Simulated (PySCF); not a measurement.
# C$_{3}$H$_{9}$NO$_{2}$Si$_{2}$: what the fields show

Input file:

```
{"job": {"kind": "uv", "xc": "B3LYP", "basis": "def2-SVPD", "nstates": 8, "ntriplets": 3}, "charge": 0, "multiplicity": 1}
C      2.426897     1.635438    -0.772768
N      1.768861     0.893352    -0.012784
Si     1.433310    -0.791467     0.095833
Si    -0.831831    -0.900421    -0.362790
C     -1.607881    -2.542777     0.209999
O     -1.234071    -3.616479    -0.192345
O     -1.715142     0.135940     0.523229
C     -1.560545     1.519641     0.651549
H      3.036030     1.286233    -1.609804
H      2.415328     2.711119    -0.611538
H      1.800146    -1.027098     1.497351
H      2.238780    -1.683759    -0.752088
H     -1.164445    -0.756683    -1.793874
H     -2.431652    -2.501217     0.953984
H     -0.505731     1.783142     0.749133
H     -2.104428     1.839741     1.540621
H     -1.970625     2.027323    -0.224434
```

Command:

```sh
OMP_NUM_THREADS=1 python probes_run.py task.json out
```

Geometry: GFN2-xTB.

Level of theory: B3LYP/def2-SVPD, SCF density, gas phase in PySCF.

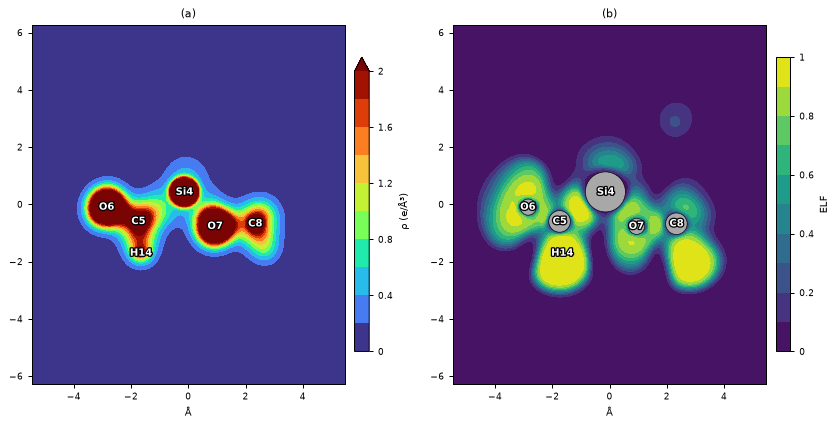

Figure 1. (a) total electron density; (b) ELF on the plane of atoms O6, C5 and H14. Grey discs cover the atomic cores in the ELF map.

> Read the bonding off the picture.

The plane passes through Si, C, O and H nuclei. C–O (1.21 Å): the density is about 3.4 e/Å³ at the midpoint; the ELF peaks at about 0.85 between the atoms (a multiple bond). Si–O (1.62 Å): ρ is about 1.1 e/Å³ halfway; the ELF peaks at about 0.85 between the atoms: a short, strongly polar bond. C–Si (1.90 Å): the density is about 0.96 e/Å³ at the midpoint; the ELF peaks at about 1 between the atoms (a covalent bond). C–H (1.11 Å): ρ at the midpoint is about 1.9 e/Å³; the ELF climbs to about 1 towards the hydrogen, as it does in any bond to H: an ordinary covalent bond to hydrogen. The ELF also peaks beside O7 and O6, away from the bonds: lone-pair regions.

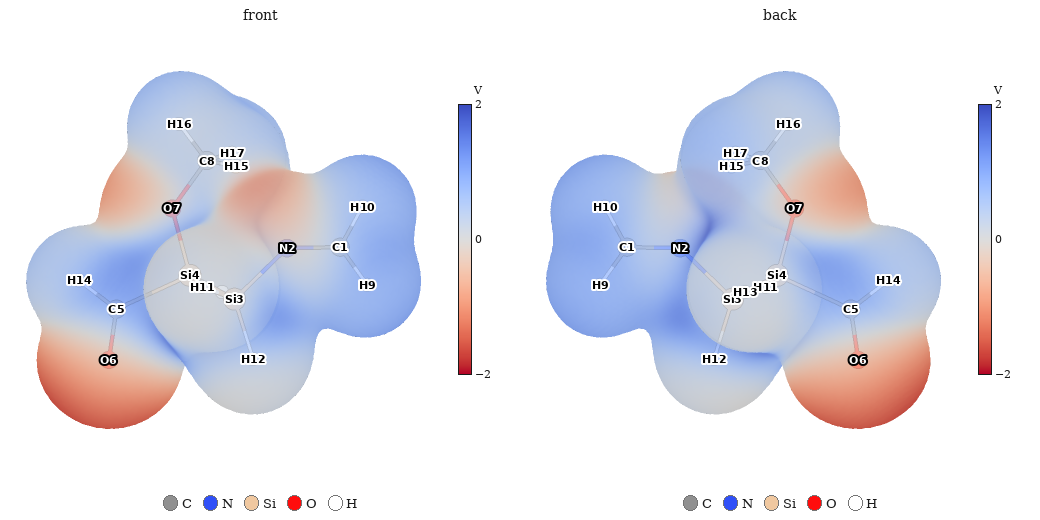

Figure 2. The electrostatic potential painted on the density surface at 0.002 e/bohr³, seen from the front and from behind; the colour scale runs from red (negative) to blue (positive).

> Which sites attract a positive test charge, and which a negative one?

A positive charge is drawn to the negative regions and a negative charge to the positive ones. The most negative region (about −1.6 V) lies over O6, the most positive (about +1.4 V) over Si3 and Si4. O6 is a likely acceptor of a hydrogen bond.

> What dipole moment does the calculation give?

Its dipole moment is 3.80 D.

Run time: the TDDFT B3LYP/def2-SVPD run behind this (17 atoms in its input) took 74 s of wall time on one thread of Arm Neoverse V1, with a peak memory of 1 GiB. The host was shared with other jobs.
